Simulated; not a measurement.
**Run report: CH$_{9}$GeN, molecular dynamics (part 1 of 3)**

System: CH$_{9}$GeN.
Method: RKS PBE0/def2-mTZVP.

It belongs to a series of runs on one base structure; here: dynamics from the highest image of the converged band. Figures and captions count atoms from 1; the log counts them from 0 in places.

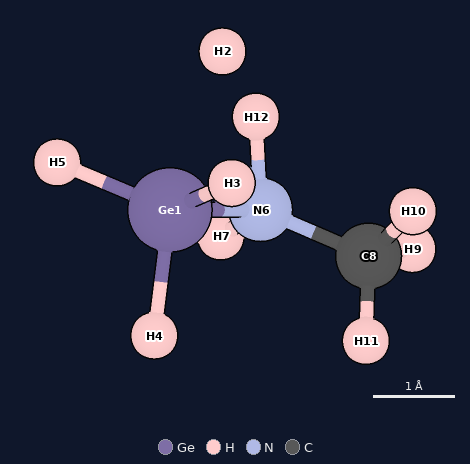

Figure 1. The structure as given in the input (ball-and-stick view, seen at a tilt; atoms are numbered from 1 in the order of the input). Sticks mark near contacts.

### Input
```yaml
crystal:
  periodic: [false, false, false]
  atoms:
    - { symbol: Ge, position_ang: [-0.390032, 0.111459, -0.144576] }
    - { symbol: H, position_ang: [-0.005165, -1.182335, 1.557902] }
    - { symbol: H, position_ang: [0.749089, 0.959053, 0.424201] }
    - { symbol: H, position_ang: [-1.165716, 1.054498, -1.132203] }
    - { symbol: H, position_ang: [-0.041289, -1.138383, -0.954662] }
    - { symbol: "N", position_ang: [-1.921098, -0.114533, 1.09646] }
    - { symbol: H, position_ang: [-2.717078, -0.583337, 0.666091] }
    - { symbol: C, position_ang: [-2.322185, 1.053794, 1.878391] }
    - { symbol: H, position_ang: [-3.145111, 0.808413, 2.551366] }
    - { symbol: H, position_ang: [-1.469341, 1.369286, 2.483725] }
    - { symbol: H, position_ang: [-2.623969, 1.886275, 1.239559] }
    - { symbol: H, position_ang: [-1.160104, -0.826689, 1.623348] }
basis:
  gaussian: { orbitals: def2-mTZVP }
hamiltonian:
  xc: pbe0
md:
  timestep: 0.5
  n_steps: 200
  ensemble: nve
  temperature: 300.0
  initial_velocities: maxwell_boltzmann
  seed: 10062
```

Run on 2 threads of Arm Neoverse V1, 24 GiB of memory available, shared host.

Command:
```bash
dft run input.yaml --threads 2 --pin off --max-ram 3072MiB --backend cpu --events-out ev --progress --plain --runs-dir out
```

### The program's output
```
Engine: dft, aarch64-unknown-linux-gnu
Functional definition: PBE0
  parameter a = 0.25
  parameter kappa = 0.804
  parameter beta = 0.06672455060314922
  exchange = (1 - a)*pbe_x(kappa = kappa, mu = beta*pi^2/3) + a*exact_x
  correlation = pbe_c(beta = beta)
1047 factors; integrals over basis functions are off by at most 5.3e-4 eV
mean field evaluation 1: about -59173.7050 eV, gradient 5.4e1 eV
mean field evaluation 2: about -59167.1414 eV, gradient 7.6e1 eV
mean field evaluation 4: about -59179.2976 eV, gradient 3.6e0 eV
mean field evaluation 8: about -59179.3578 eV, gradient 1.1e-1 eV
mean field evaluation 16: about -59179.3579 eV, gradient 7.9e-6 eV
mean field -59179.35786222 eV, -2174.8012882270 hartree, gradient 7.9e-6 eV, S^2 0.000000; 0 other end points of the search recorded, 0 dependent functions left out
the calculation of the forces begins
reference -59179.35789392 eV, -2174.8012893921 hartree; 27, 27 occupied and 74, 74 virtual orbitals, 1047 factors
md step     0: t =     0.00 fs  T =   300.0 K  F+E_penalty+E_count = -59179.35786222 eV  E_kin = 0.387780 eV  conserved = -59178.97008222 eV  (26 SCF iters)
these checks for a lower state are left out or cut short: starts, cluster_reference, orbital_swaps, neighbouring_geometries, increment
1047 factors; integrals over basis functions are off by at most 5.3e-4 eV
mean field -59179.35154399 eV, -2174.8010560363 hartree, gradient 1.7e-5 eV, S^2 0.000000; 0 other end points of the search recorded, 0 dependent functions left out
the calculation of the forces begins
reference -59179.35157562 eV, -2174.8010571989 hartree; 27, 27 occupied and 74, 74 virtual orbitals, 1047 factors
md step     1: t =     0.50 fs  T =   295.2 K  F+E_penalty+E_count = -59179.35154399 eV  E_kin = 0.381577 eV  conserved = -59178.96996698 eV  (29 SCF iters)
[... from here on the SCF iterations and repeated set-up lines of each step are left out, up to the last step ...]
md step     2: t =     1.00 fs  T =   281.7 K  F+E_penalty+E_count = -59179.33389095 eV  E_kin = 0.364163 eV  conserved = -59178.96972812 eV  (29 SCF iters)
md step     3: t =     1.50 fs  T =   262.3 K  F+E_penalty+E_count = -59179.30855239 eV  E_kin = 0.339107 eV  conserved = -59178.96944504 eV  (29 SCF iters)
md step     4: t =     2.00 fs  T =   240.4 K  F+E_penalty+E_count = -59179.27991985 eV  E_kin = 0.310727 eV  conserved = -59178.96919300 eV  (24 SCF iters)
md step     5: t =     2.50 fs  T =   218.9 K  F+E_penalty+E_count = -59179.25193142 eV  E_kin = 0.282905 eV  conserved = -59178.96902607 eV  (24 SCF iters)
md step     6: t =     3.00 fs  T =   199.8 K  F+E_penalty+E_count = -59179.22720205 eV  E_kin = 0.258233 eV  conserved = -59178.96896927 eV  (24 SCF iters)
md step     7: t =     3.50 fs  T =   183.8 K  F+E_penalty+E_count = -59179.20662069 eV  E_kin = 0.237605 eV  conserved = -59178.96901582 eV  (23 SCF iters)
md step     8: t =     4.00 fs  T =   170.5 K  F+E_penalty+E_count = -59179.18946560 eV  E_kin = 0.220338 eV  conserved = -59178.96912744 eV  (25 SCF iters)
md step     9: t =     4.50 fs  T =   158.4 K  F+E_penalty+E_count = -59179.17402409 eV  E_kin = 0.204783 eV  conserved = -59178.96924073 eV  (25 SCF iters)
md step    10: t =     5.00 fs  T =   146.5 K  F+E_penalty+E_count = -59179.15860530 eV  E_kin = 0.189323 eV  conserved = -59178.96928234 eV  (30 SCF iters)
md step    11: t =     5.50 fs  T =   134.2 K  F+E_penalty+E_count = -59179.14267875 eV  E_kin = 0.173480 eV  conserved = -59178.96919841 eV  (30 SCF iters)
md step    12: t =     6.00 fs  T =   122.8 K  F+E_penalty+E_count = -59179.12766987 eV  E_kin = 0.158678 eV  conserved = -59178.96899165 eV  (30 SCF iters)
md step    13: t =     6.50 fs  T =   114.6 K  F+E_penalty+E_count = -59179.11686279 eV  E_kin = 0.148122 eV  conserved = -59178.96874069 eV  (24 SCF iters)
md step    14: t =     7.00 fs  T =   112.6 K  F+E_penalty+E_count = -59179.11415979 eV  E_kin = 0.145589 eV  conserved = -59178.96857119 eV  (25 SCF iters)
md step    15: t =     7.50 fs  T =   118.8 K  F+E_penalty+E_count = -59179.12217407 eV  E_kin = 0.153596 eV  conserved = -59178.96857843 eV  (25 SCF iters)
md step    16: t =     8.00 fs  T =   133.1 K  F+E_penalty+E_count = -59179.14080527 eV  E_kin = 0.172046 eV  conserved = -59178.96875909 eV  (28 SCF iters)
md step    17: t =     8.50 fs  T =   153.4 K  F+E_penalty+E_count = -59179.16729485 eV  E_kin = 0.198281 eV  conserved = -59178.96901427 eV  (29 SCF iters)
md step    18: t =     9.00 fs  T =   176.8 K  F+E_penalty+E_count = -59179.19771785 eV  E_kin = 0.228496 eV  conserved = -59178.96922210 eV  (29 SCF iters)
md step    19: t =     9.50 fs  T =   200.8 K  F+E_penalty+E_count = -59179.22885989 eV  E_kin = 0.259545 eV  conserved = -59178.96931447 eV  (26 SCF iters)
md step    20: t =    10.00 fs  T =   224.4 K  F+E_penalty+E_count = -59179.25933524 eV  E_kin = 0.290028 eV  conserved = -59178.96930695 eV  (29 SCF iters)
md step    21: t =    10.50 fs  T =   247.7 K  F+E_penalty+E_count = -59179.28946342 eV  E_kin = 0.320179 eV  conserved = -59178.96928438 eV  (29 SCF iters)
md step    22: t =    11.00 fs  T =   271.3 K  F+E_penalty+E_count = -59179.32009366 eV  E_kin = 0.350723 eV  conserved = -59178.96937029 eV  (29 SCF iters)
md step    23: t =    11.50 fs  T =   294.9 K  F+E_penalty+E_count = -59179.35086618 eV  E_kin = 0.381179 eV  conserved = -59178.96968767 eV  (29 SCF iters)
md step    24: t =    12.00 fs  T =   315.9 K  F+E_penalty+E_count = -59179.37858295 eV  E_kin = 0.408303 eV  conserved = -59178.97027989 eV  (29 SCF iters)
md step    25: t =    12.50 fs  T =   329.6 K  F+E_penalty+E_count = -59179.39695794 eV  E_kin = 0.426013 eV  conserved = -59178.97094543 eV  (29 SCF iters)
md step    26: t =    13.00 fs  T =   331.9 K  F+E_penalty+E_count = -59179.40006056 eV  E_kin = 0.428987 eV  conserved = -59178.97107377 eV  (29 SCF iters)
md step    27: t =    13.50 fs  T =   325.9 K  F+E_penalty+E_count = -59179.39117861 eV  E_kin = 0.421255 eV  conserved = -59178.96992363 eV  (29 SCF iters)
md step    28: t =    14.00 fs  T =   328.0 K  F+E_penalty+E_count = -59179.39182362 eV  E_kin = 0.423986 eV  conserved = -59178.96783787 eV  (29 SCF iters)
md step    29: t =    14.50 fs  T =   361.5 K  F+E_penalty+E_count = -59179.43418851 eV  E_kin = 0.467251 eV  conserved = -59178.96693719 eV  (29 SCF iters)
md step    30: t =    15.00 fs  T =   435.1 K  F+E_penalty+E_count = -59179.53104978 eV  E_kin = 0.562424 eV  conserved = -59178.96862581 eV  (29 SCF iters)
md step    31: t =    15.50 fs  T =   530.9 K  F+E_penalty+E_count = -59179.65747287 eV  E_kin = 0.686226 eV  conserved = -59178.97124656 eV  (30 SCF iters)
md step    32: t =    16.00 fs  T =   619.6 K  F+E_penalty+E_count = -59179.77339578 eV  E_kin = 0.800835 eV  conserved = -59178.97256079 eV  (29 SCF iters)
md step    33: t =    16.50 fs  T =   683.5 K  F+E_penalty+E_count = -59179.85582737 eV  E_kin = 0.883553 eV  conserved = -59178.97227454 eV  (29 SCF iters)
md step    34: t =    17.00 fs  T =   722.9 K  F+E_penalty+E_count = -59179.90563378 eV  E_kin = 0.934376 eV  conserved = -59178.97125729 eV  (29 SCF iters)
md step    35: t =    17.50 fs  T =   747.4 K  F+E_penalty+E_count = -59179.93626646 eV  E_kin = 0.966049 eV  conserved = -59178.97021725 eV  (29 SCF iters)
md step    36: t =    18.00 fs  T =   768.7 K  F+E_penalty+E_count = -59179.96300356 eV  E_kin = 0.993608 eV  conserved = -59178.96939560 eV  (30 SCF iters)
md step    37: t =    18.50 fs  T =   796.6 K  F+E_penalty+E_count = -59179.99852736 eV  E_kin = 1.029722 eV  conserved = -59178.96880558 eV  (26 SCF iters)
md step    38: t =    19.00 fs  T =   838.3 K  F+E_penalty+E_count = -59180.05209748 eV  E_kin = 1.083622 eV  conserved = -59178.96847595 eV  (27 SCF iters)
md step    39: t =    19.50 fs  T =   897.6 K  F+E_penalty+E_count = -59180.12879872 eV  E_kin = 1.160242 eV  conserved = -59178.96855625 eV  (29 SCF iters)
md step    40: t =    20.00 fs  T =   973.2 K  F+E_penalty+E_count = -59180.22723303 eV  E_kin = 1.257930 eV  conserved = -59178.96930307 eV  (29 SCF iters)
md step    41: t =    20.50 fs  T =  1056.0 K  F+E_penalty+E_count = -59180.33591952 eV  E_kin = 1.364976 eV  conserved = -59178.97094313 eV  (28 SCF iters)
md step    42: t =    21.00 fs  T =  1127.6 K  F+E_penalty+E_count = -59180.43080440 eV  E_kin = 1.457522 eV  conserved = -59178.97328237 eV  (28 SCF iters)
md step    43: t =    21.50 fs  T =  1164.4 K  F+E_penalty+E_count = -59180.48012754 eV  E_kin = 1.505150 eV  conserved = -59178.97497725 eV  (29 SCF iters)
md step    44: t =    22.00 fs  T =  1155.0 K  F+E_penalty+E_count = -59180.46642478 eV  E_kin = 1.493000 eV  conserved = -59178.97342464 eV  (28 SCF iters)
md step    45: t =    22.50 fs  T =  1124.9 K  F+E_penalty+E_count = -59180.42220609 eV  E_kin = 1.454071 eV  conserved = -59178.96813465 eV  (28 SCF iters)
md step    46: t =    23.00 fs  T =  1131.6 K  F+E_penalty+E_count = -59180.42789192 eV  E_kin = 1.462684 eV  conserved = -59178.96520811 eV  (28 SCF iters)
md step    47: t =    23.50 fs  T =  1203.0 K  F+E_penalty+E_count = -59180.52434460 eV  E_kin = 1.555055 eV  conserved = -59178.96929005 eV  (29 SCF iters)
md step    48: t =    24.00 fs  T =  1298.6 K  F+E_penalty+E_count = -59180.65316091 eV  E_kin = 1.678633 eV  conserved = -59178.97452817 eV  (28 SCF iters)
md step    49: t =    24.50 fs  T =  1359.8 K  F+E_penalty+E_count = -59180.73315477 eV  E_kin = 1.757643 eV  conserved = -59178.97551163 eV  (28 SCF iters)
md step    50: t =    25.00 fs  T =  1367.1 K  F+E_penalty+E_count = -59180.74044737 eV  E_kin = 1.767106 eV  conserved = -59178.97334103 eV  (28 SCF iters)
md step    51: t =    25.50 fs  T =  1338.8 K  F+E_penalty+E_count = -59180.70119665 eV  E_kin = 1.730569 eV  conserved = -59178.97062805 eV  (28 SCF iters)
md step    52: t =    26.00 fs  T =  1304.1 K  F+E_penalty+E_count = -59180.65442282 eV  E_kin = 1.685738 eV  conserved = -59178.96868519 eV  (28 SCF iters)
md step    53: t =    26.50 fs  T =  1285.9 K  F+E_penalty+E_count = -59180.62993534 eV  E_kin = 1.662160 eV  conserved = -59178.96777526 eV  (28 SCF iters)
md step    54: t =    27.00 fs  T =  1295.5 K  F+E_penalty+E_count = -59180.64228998 eV  E_kin = 1.674517 eV  conserved = -59178.96777264 eV  (28 SCF iters)
md step    55: t =    27.50 fs  T =  1333.1 K  F+E_penalty+E_count = -59180.69166793 eV  E_kin = 1.723124 eV  conserved = -59178.96854443 eV  (28 SCF iters)
md step    56: t =    28.00 fs  T =  1389.1 K  F+E_penalty+E_count = -59180.76567532 eV  E_kin = 1.795585 eV  conserved = -59178.97009001 eV  (25 SCF iters)
md step    57: t =    28.50 fs  T =  1444.8 K  F+E_penalty+E_count = -59180.83994233 eV  E_kin = 1.867545 eV  conserved = -59178.97239705 eV  (29 SCF iters)
md step    58: t =    29.00 fs  T =  1473.8 K  F+E_penalty+E_count = -59180.87995901 eV  E_kin = 1.905086 eV  conserved = -59178.97487256 eV  (28 SCF iters)
md step    59: t =    29.50 fs  T =  1452.3 K  F+E_penalty+E_count = -59180.85272939 eV  E_kin = 1.877221 eV  conserved = -59178.97550822 eV  (29 SCF iters)
md step    60: t =    30.00 fs  T =  1381.9 K  F+E_penalty+E_count = -59180.75797528 eV  E_kin = 1.786248 eV  conserved = -59178.97172728 eV  (29 SCF iters)
md step    61: t =    30.50 fs  T =  1310.5 K  F+E_penalty+E_count = -59180.65963166 eV  E_kin = 1.693957 eV  conserved = -59178.96567508 eV  (29 SCF iters)
md step    62: t =    31.00 fs  T =  1299.7 K  F+E_penalty+E_count = -59180.64550876 eV  E_kin = 1.680013 eV  conserved = -59178.96549534 eV  (28 SCF iters)
md step    63: t =    31.50 fs  T =  1351.2 K  F+E_penalty+E_count = -59180.71805463 eV  E_kin = 1.746531 eV  conserved = -59178.97152393 eV  (29 SCF iters)
md step    64: t =    32.00 fs  T =  1403.8 K  F+E_penalty+E_count = -59180.79013970 eV  E_kin = 1.814547 eV  conserved = -59178.97559225 eV  (29 SCF iters)
md step    65: t =    32.50 fs  T =  1407.2 K  F+E_penalty+E_count = -59180.79406339 eV  E_kin = 1.818950 eV  conserved = -59178.97511326 eV  (29 SCF iters)
md step    66: t =    33.00 fs  T =  1357.9 K  F+E_penalty+E_count = -59180.72780224 eV  E_kin = 1.755237 eV  conserved = -59178.97256554 eV  (29 SCF iters)
md step    67: t =    33.50 fs  T =  1280.7 K  F+E_penalty+E_count = -59180.62543777 eV  E_kin = 1.655385 eV  conserved = -59178.97005307 eV  (30 SCF iters)
md step    68: t =    34.00 fs  T =  1204.1 K  F+E_penalty+E_count = -59180.52472431 eV  E_kin = 1.556454 eV  conserved = -59178.96827010 eV  (30 SCF iters)
md step    69: t =    34.50 fs  T =  1150.0 K  F+E_penalty+E_count = -59180.45381343 eV  E_kin = 1.486501 eV  conserved = -59178.96731204 eV  (30 SCF iters)
md step    70: t =    35.00 fs  T =  1130.1 K  F+E_penalty+E_count = -59180.42804654 eV  E_kin = 1.460805 eV  conserved = -59178.96724175 eV  (23 SCF iters)
md step    71: t =    35.50 fs  T =  1145.1 K  F+E_penalty+E_count = -59180.44836833 eV  E_kin = 1.480156 eV  conserved = -59178.96821272 eV  (30 SCF iters)
md step    72: t =    36.00 fs  T =  1182.8 K  F+E_penalty+E_count = -59180.49920650 eV  E_kin = 1.528882 eV  conserved = -59178.97032429 eV  (30 SCF iters)
md step    73: t =    36.50 fs  T =  1218.3 K  F+E_penalty+E_count = -59180.54806785 eV  E_kin = 1.574831 eV  conserved = -59178.97323646 eV  (29 SCF iters)
md step    74: t =    37.00 fs  T =  1220.4 K  F+E_penalty+E_count = -59180.55296035 eV  E_kin = 1.577495 eV  conserved = -59178.97546514 eV  (25 SCF iters)
md step    75: t =    37.50 fs  T =  1170.6 K  F+E_penalty+E_count = -59180.48725204 eV  E_kin = 1.513103 eV  conserved = -59178.97414855 eV  (28 SCF iters)
md step    76: t =    38.00 fs  T =  1092.2 K  F+E_penalty+E_count = -59180.38007938 eV  E_kin = 1.411793 eV  conserved = -59178.96828651 eV  (29 SCF iters)
md step    77: t =    38.50 fs  T =  1049.3 K  F+E_penalty+E_count = -59180.32065378 eV  E_kin = 1.356381 eV  conserved = -59178.96427248 eV  (30 SCF iters)
md step    78: t =    39.00 fs  T =  1081.4 K  F+E_penalty+E_count = -59180.36578587 eV  E_kin = 1.397826 eV  conserved = -59178.96796011 eV  (30 SCF iters)
md step    79: t =    39.50 fs  T =  1152.9 K  F+E_penalty+E_count = -59180.46375839 eV  E_kin = 1.490192 eV  conserved = -59178.97356603 eV  (29 SCF iters)
md step    80: t =    40.00 fs  T =  1202.5 K  F+E_penalty+E_count = -59180.52917174 eV  E_kin = 1.554317 eV  conserved = -59178.97485513 eV  (28 SCF iters)
md step    81: t =    40.50 fs  T =  1207.1 K  F+E_penalty+E_count = -59180.53319141 eV  E_kin = 1.560311 eV  conserved = -59178.97288078 eV  (27 SCF iters)
md step    82: t =    41.00 fs  T =  1182.2 K  F+E_penalty+E_count = -59180.49847942 eV  E_kin = 1.528089 eV  conserved = -59178.97039023 eV  (28 SCF iters)
md step    83: t =    41.50 fs  T =  1154.1 K  F+E_penalty+E_count = -59180.46051721 eV  E_kin = 1.491851 eV  conserved = -59178.96866611 eV  (28 SCF iters)
md step    84: t =    42.00 fs  T =  1143.4 K  F+E_penalty+E_count = -59180.44580509 eV  E_kin = 1.477926 eV  conserved = -59178.96787936 eV  (28 SCF iters)
md step    85: t =    42.50 fs  T =  1159.8 K  F+E_penalty+E_count = -59180.46705685 eV  E_kin = 1.499184 eV  conserved = -59178.96787245 eV  (28 SCF iters)
md step    86: t =    43.00 fs  T =  1203.8 K  F+E_penalty+E_count = -59180.52455596 eV  E_kin = 1.556007 eV  conserved = -59178.96854901 eV  (29 SCF iters)
md step    87: t =    43.50 fs  T =  1266.8 K  F+E_penalty+E_count = -59180.60742248 eV  E_kin = 1.637446 eV  conserved = -59178.96997656 eV  (28 SCF iters)
md step    88: t =    44.00 fs  T =  1331.4 K  F+E_penalty+E_count = -59180.69316624 eV  E_kin = 1.720955 eV  conserved = -59178.97221084 eV  (28 SCF iters)
```

The PBE0/def2-mTZVP dynamics run behind this (12 atoms in its input) needed 8.4 min on 2 threads of Arm Neoverse V1. The machine was shared with other jobs. The program was a development build.
